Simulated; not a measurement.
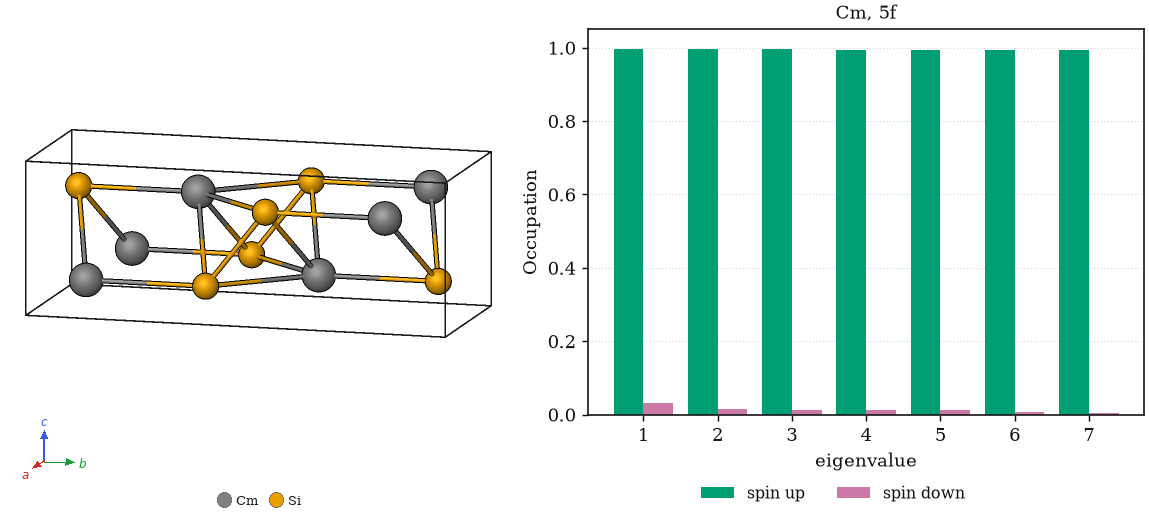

Eigenvalues of the local occupation matrix of the f shell (Löwdin-orthogonalised atomic projectors). The structure is drawn too.

System: CmSi, space group Cmcm, 16 atoms in the cell, CrB type.

```xyz
16
Lattice="4.3006 -10.8339 0.0000 4.3006 10.8339 0.0000 0.0000 0.0000 3.9088" Properties=species:S:1:pos:R:3 pbc="T T T"
Cm    2.1503   -3.8597    0.9772
Cm    2.1503    3.8597    2.9316
Si    2.1503   -0.7715    0.9772
Si    2.1503    0.7715    2.9316
Cm    4.3006    1.5573    0.9772
Cm    4.3006    9.2766    2.9316
Si    4.3006    4.6454    0.9772
Si    4.3006    6.1884    2.9316
Cm    4.3006   -9.2766    0.9772
Cm    4.3006   -1.5573    2.9316
Si    4.3006   -6.1884    0.9772
Si    4.3006   -4.6454    2.9316
Cm    6.4509   -3.8597    0.9772
Cm    6.4509    3.8597    2.9316
Si    6.4509   -0.7715    0.9772
Si    6.4509    0.7715    2.9316
```

Level of theory: DFT PBE+U, scalar-relativistic, plane waves, PAW, Ueff = 2 eV on Cm f, spin-polarised, 3×3×5 k mesh, 420 eV cutoff.

**How many states of the shell are filled, counting eigenvalues over 0.6?**

Counting eigenvalues over 0.6 as filled, Cm has 7 filled f states (f⁷), 7 up and 0 down; the eigenvalues sum to 7.1. The small eigenvalues come from mixing with neighbours' orbitals.

The run may have settled in a state above the lowest, so this need not be the ground state. The structure was built from a prototype or by substitution, so it need not be a known phase. The k mesh is coarse for this system. Spin-orbit coupling is left out, which matters for Cm.

Time and hardware: the PBE+U single point behind this (16 atoms in its input) took 3 min on 2 threads of Arm Neoverse N1, with a peak memory of 1.8 GiB. Launch command: `dft run input.yaml --threads 2 --pin off --max-ram 2662MiB --backend cpu --events-out ev --progress --plain --runs-dir out`. The host was shared, so the time is rough. The program was a development build.
